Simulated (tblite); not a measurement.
Run report: C$_{2}$H$_{5}$AlO, frequency calculation

System: C$_{2}$H$_{5}$AlO.
Method: GFN1-xTB, R-SCC (tblite 0.8.0).

The geometry was optimised with GFN1-xTB.

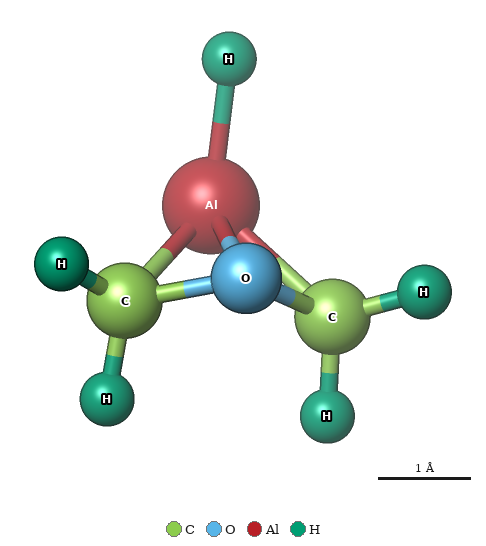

The structure as given in the input (ball-and-stick view, seen at a tilt). Sticks mark near contacts.

Input (job.py):
```python
import json
import numpy as np
from tblite.interface import Calculator
from tblite.interface import symbols_to_numbers
from ase.data import atomic_masses

symbols = list(map(str, np.loadtxt("geom.xyz", skiprows=2, usecols=0, dtype=str, ndmin=1)))
numbers = np.array(symbols_to_numbers(symbols))
positions = np.loadtxt("geom.xyz", skiprows=2, usecols=(1, 2, 3), ndmin=2) / 0.5291772

xtb = Calculator("GFN1-xTB", numbers, positions, charge=0, uhf=0)
xtb.set("verbosity", 0)
xtb.set("accuracy", 0.01)
result = xtb.singlepoint()
h = 0.005  # bohr
n = positions.size
H, D = np.zeros((n, n)), np.zeros((n, 3))
for a in range(n):
    g, d = [], []
    for sign in (1, -1):
        x = positions.ravel().copy()
        x[a] += sign * h
        xtb.update(x.reshape(-1, 3))
        y = xtb.singlepoint()
        g.append(y.get('gradient').ravel())
        d.append(y.get('dipole'))
    H[a], D[a] = (g[0] - g[1]) / (2 * h), (d[0] - d[1]) / (2 * h)
mass = np.repeat(atomic_masses[numbers], 3)
H = (H + H.T) / 2 / np.sqrt(np.outer(mass, mass))
# project out translations and rotations
com = positions - atomic_masses[numbers] @ positions / atomic_masses[numbers].sum()
T = [np.tile(v, len(numbers)) for v in np.eye(3)] + [np.cross(com, v).ravel() for v in np.eye(3)]
U, sv, _ = np.linalg.svd((np.array(T) * np.sqrt(mass)).T)
Q = U[:, (sv > 1e-3 * sv.max()).sum():]
w, V = np.linalg.eigh(Q.T @ H @ Q)
freq = np.sign(w) * np.sqrt(np.abs(w)) * 5140.487
inten = (((Q @ V).T / np.sqrt(mass)) @ D) ** 2
inten = inten.sum(axis=1) * 974.88
print(f"E = {result.get('energy'):.8f} Eh, max gradient {np.abs(result.get('gradient')).max():.2e} Eh/bohr")
print("mode   frequency/cm^-1   IR/(km/mol)")
for i, (v, s) in enumerate(zip(freq, inten), 1):
    print(f"{i:4d} {v:14.2f} {s:14.3f}")
zpe = freq[freq > 0].sum() / 2 / 219474.63
print(f"imaginary modes: {(freq < -10).sum()}, zero-point energy {zpe:.6f} Eh = {zpe * 2625.4996:.4f} kJ/mol")
out = {k: np.asarray(result.get(k)).tolist() for k in ("energy", "gradient", "charges", "dipole", "orbital-energies", "orbital-occupations")}
out.update(symbols=symbols, positions=(positions * 0.529177210903).tolist(), frequencies=freq.tolist(), intensities=inten.tolist(), zpe=zpe)
json.dump(out, open("results.json", "w"))
```

File geom.xyz:
```
9
start geometry
C     -0.417525     0.899835    -0.690956
O      0.666589     0.406729     0.078381
C      0.650421    -1.009821     0.136941
Al    -1.151956    -0.338004     0.706288
H     -0.361022     0.563385    -1.736444
H     -0.401312     1.993942    -0.651345
H      1.462400    -1.338864     0.793700
H      0.770626    -1.459789    -0.859320
H     -1.218220     0.282598     2.222765
```

Run on 1 thread of Intel Xeon @ 2.70GHz, 189 GiB of memory available, shared host.

Launch command:
```bash
python job.py
```

What the program printed:
```
E = -12.84389991 Eh, max gradient 1.80e-05 Eh/bohr
mode   frequency/cm^-1   IR/(km/mol)
   1         328.31          9.943
   2         379.95         22.158
   3         440.75         22.889
   4         453.78        124.756
   5         515.42        203.824
   6         579.27        138.974
   7         619.85        112.891
   8         687.29        209.676
   9         931.73        294.111
  10        1004.39         13.958
  11        1080.88        178.215
  12        1139.26          4.679
  13        1174.82         17.452
  14        1243.79         29.060
  15        1426.15          0.165
  16        1439.52         45.256
  17        1467.89        831.390
  18        2912.37         29.137
  19        2913.31        118.167
  20        2991.86         49.187
  21        2994.59         23.035
imaginary modes: 0, zero-point energy 0.060884 Eh = 159.8521 kJ/mol
```

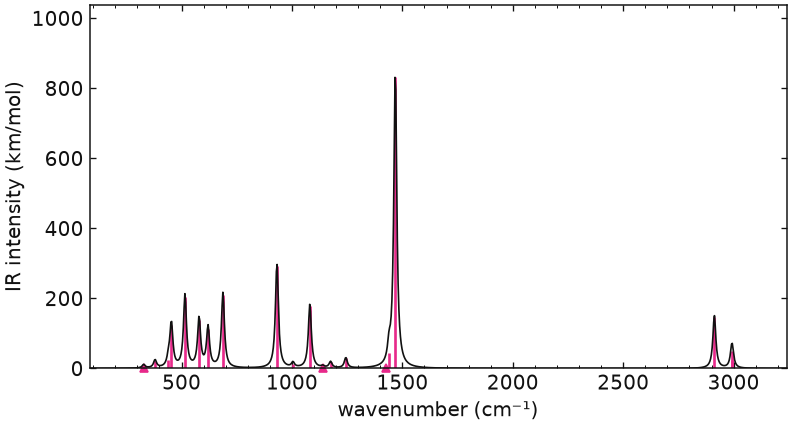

Harmonic infrared spectrum, unscaled: sticks (degenerate modes added up, dark ones marked on the axis) with a Lorentzian envelope of 16 cm⁻¹ full width, scaled to the tallest stick. 21 modes from 328 to 2995 cm⁻¹, none imaginary. The strongest line is at 1468 cm⁻¹ (831 km/mol).

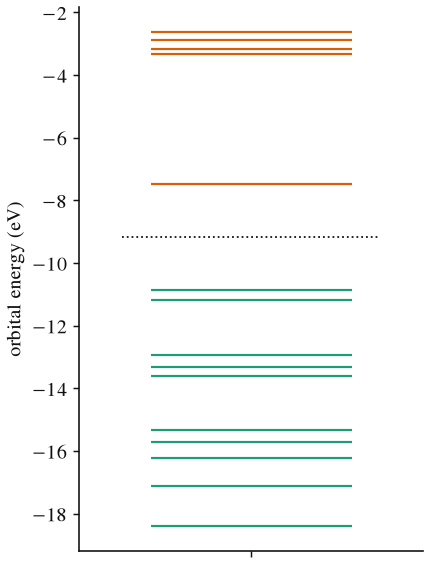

Orbital energies near the frontier; the dotted line parts filled from empty levels, and levels within 0.02 eV of each other stand side by side. Highest filled −10.84 eV, lowest empty −7.49 eV, 3.35 eV apart.

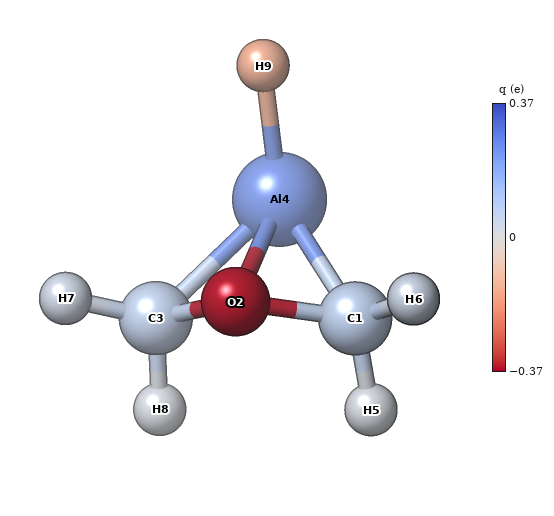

Mulliken charges, as the colour of each atom (ball-and-stick view, seen at a tilt; atoms are numbered from 1 in the order of the input). By element: C +0.07, O −0.36, Al +0.25 and H −0.15 to +0.04 e.

Key numbers:

```csv
quantity,value
outcome,converged
total energy,−12.843900 hartree
basis functions,31
largest force,0.001 eV/Å
HOMO,−10.84 eV
LUMO,−7.49 eV
zero-point energy,0.060884 hartree
dipole moment,2.91 D
"wavenumbers, lowest and highest",328 and 2995 cm⁻¹
peak memory,0.067 GiB
```

Timing: the tblite run behind this (9 atoms in its input) took 0.39 s of wall time on one thread of Intel Xeon at 2.7 GHz. The machine was shared with other jobs.
